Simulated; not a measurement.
# Single-point calculation of P₂H₃ (charge −1)

The run: single-point calculation of P₂H₃, charge −1. Method and program: PBE/def2-SVP, RKS, dispersion D4.

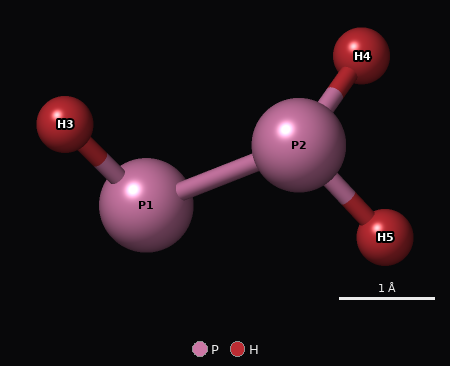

Fig. 1: The structure (ball-and-stick view, seen on its broad side; atoms are numbered from 1 in the order of the input). Bond lengths as drawn: H–P 1.38 to 1.41 Å and P–P 2.09 Å.

Input
```yaml
crystal:
  periodic: [false, false, false]
  atoms:
    - symbol: P
      position_ang: [-1.221580, 0.646410, -0.601480]
    - symbol: P
      position_ang: [-0.742340, 0.073150, 1.352840]
    - symbol: H
      position_ang: [-1.898740, -0.536730, -0.808240]
    - symbol: H
      position_ang: [-1.704320, 0.750660, 2.135670]
    - symbol: H
      position_ang: [0.159310, 1.104710, 1.610080]
basis:
  gaussian:
    orbitals: def2-SVP
    ghost_atoms: [{symbol: K, position_ang: [1.450540, -0.554970, -1.249890]}, {symbol: Br, position_ang: [3.957120, -1.483240, -2.438980]}]
total_charge: -1
hamiltonian: {xc: pbe, dispersion: d4}
```

Run on 1 thread of Intel Xeon @ 2.70GHz, 189 GiB of memory available, shared host.

Launched with:
```bash
dft run in.yaml --threads 1 --pin off --max-ram 2610MiB --events-out events.jsonl --progress --plain --runs-dir runs
```

What the program printed
```
Functional definition: PBE
  name "PBE"
  parameter kappa = 0.804
  parameter beta = 0.06672455060314922
  exchange = pbe_x(kappa = kappa, mu = beta*pi^2/3)
  correlation = pbe_c(beta = beta)
1064 factors; their error is unknown
mean field evaluation 1: about -18610.8942 eV, gradient 1.4e1 eV
mean field evaluation 2: about -18609.9833 eV, gradient 2.1e1 eV
mean field evaluation 4: about -18611.6187 eV, gradient 1.3e0 eV
mean field evaluation 8: about -18611.6145 eV, gradient 1.5e-2 eV
mean field evaluation 16: about -18611.6145 eV, gradient 9.0e-5 eV
mean field -18611.61448178 eV, -683.9642167999 hartree, gradient 1.2e-5 eV, S^2 0.000000; 3 other end points of the search recorded, 0 dependent functions left out
reference -18611.61457044 eV, -683.9642200580 hartree; 17, 17 occupied and 90, 90 virtual orbitals, 1064 factors
Total energy: -18611.74213115 eV, -683.9689078279 hartree
```

Results in brief

```tsv
quantity	value
outcome	converged
total energy	−683.968908 hartree
SCF energy	−683.964220 hartree
dispersion energy	−0.004688 hartree
basis functions	107
SCF solution under orbital rotations	stable
wall time	4.2 s
peak memory	0.15 GiB
```
